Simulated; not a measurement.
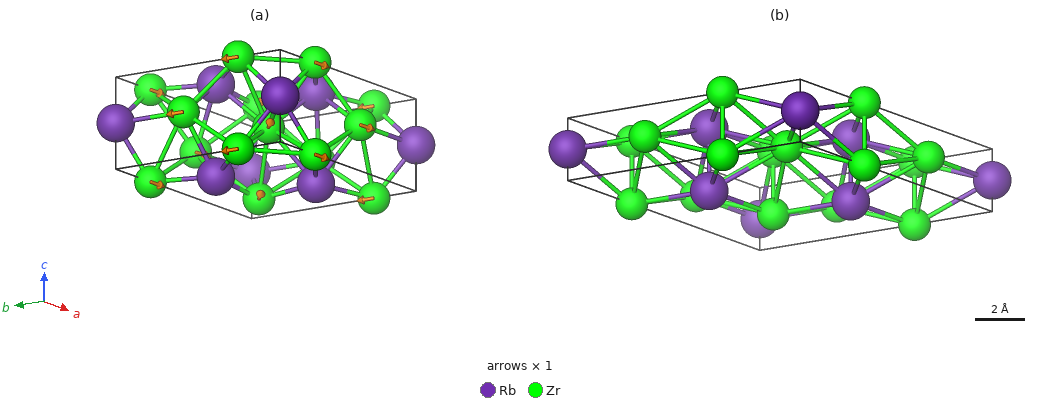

The structure of crystalline RbZr2 (built on the Fe2P type) (coarse preliminary run) before (left) and after (right) a relaxation, at one scale. The orange arrows give the displacements (the part carried along by the change of the cell is left out), at their true length.

A ball-and-stick model of the cell of the calculation, seen from a free direction.

Case: Fe2P type (P-62m, No. 189).

The calculation used DFT PBE, scalar-relativistic, plane waves, PAW.

Input file:
```yaml
crystal:
  lattice:
    - [7.2204357446, 0.0, 0.0]
    - [-3.6102178724, 6.2530807813, 0.0]
    - [0.0, 0.0, 4.2226714357]
  atoms:
    - { symbol: Rb, position: [0.3333333333, 0.6666666667, 0.0] }
    - { symbol: Rb, position: [0.6666666667, 0.3333333333, 0.0] }
    - { symbol: Rb, position: [0.0, 0.0, 0.5] }
    - { symbol: Zr, position: [0.256005, 0.0, 0.0] }
    - { symbol: Zr, position: [0.743995, 0.743995, 0.0] }
    - { symbol: Zr, position: [0.0, 0.256005, 0.0] }
    - { symbol: Zr, position: [0.589005, 0.0, 0.5] }
    - { symbol: Zr, position: [0.410995, 0.410995, 0.5] }
    - { symbol: Zr, position: [0.0, 0.589005, 0.5] }
basis:
  ecutwfc: 420
kpoints:
  mp_grid: { grid: [3, 3, 4] }
hamiltonian:
  xc: pbe
scf:
  occupations: { method: gaussian, width: 0.1 }
  lower_state_search: "off"
output:
  forces: true
  stress: true
  eigenvalues: true
relax:
  adjacent_minimum: "off"
  f_tol: 0.04
  max_steps: 70
  cell: { stress_tol: 0.4 }
```

Command:
```bash
dft run input.yaml --threads 1 --pin off --max-ram 2560MiB --backend cpu --events-out ev --progress --plain --runs-dir out
```

> What changed between the two?

The largest moves relative to the cell, 0.81 Å, are those of Zr7, Zr8 and Zr9. Zr9 goes along +b. Rb stays in place. The volume changes by +35.6 %, with a = b 7.220 → 10.209 Å (+41.4 %), c 4.223 → 2.864 Å (−32.2 %). Among the contacts that change: Zr4–Zr5 3.202 → 5.907 Å, Zr4–Zr4 4.223 → 2.864 Å, Rb1–Rb1 4.223 → 2.864 Å, Rb3–Zr4 2.806 → 3.699 Å. Bonds break, among them: Zr4–Zr5 (3.20 → 5.91 Å), Zr4–Zr6 (3.20 → 5.91 Å), Zr5–Zr6 (3.20 → 5.91 Å). The space group stays P-62m (No. 189). Over 19 accepted moves (22 points after the start) the energy falls by 839 meV per atom. The largest force component goes from 0.25 to 0.0034 eV/Å. Pressure: 16.09 GPa at the start and 0.02 GPa at the end. The line search rejected the trial step at point 19 of the run. The SCF was repeated twice at an unchanged geometry on a basis and grid sized afresh for the cell, which shifted the energy by 72.4 meV per atom at most. The run took 4.5 min on 1 thread of AMD EPYC 7R43 64-Core Processor (Zen 3) (shared host), peak memory 0.55 GiB.

Limits of the set-up: the k-point mesh is coarse for a cell with partly filled bands.
